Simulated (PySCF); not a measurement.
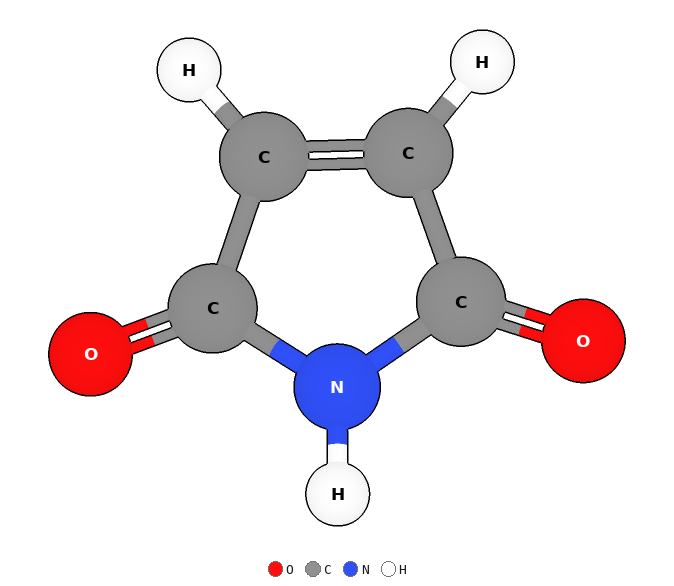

Ball-and-stick drawing of a structure.

The computed structure is the end point of a PBE0-D3(BJ)/def2-SVP optimisation. No frequency run is at hand to confirm it as a minimum.

Give the formula.

C₄H₃NO₂, 10 atoms: 4 carbon, 3 hydrogen, 1 nitrogen and 2 oxygen.

Which point group does it belong to?

C2v.

Name some functional groups or characteristic bonds that it holds.

Among them: amide, alkene.

Describe its rings.

Independent rings (smallest set): 1 of 5 members.

Timing: the PBE0-D3(BJ)/def2-SVP geometry optimisation behind this (10 atoms in its input) took 19 s on one thread (processor not recorded).
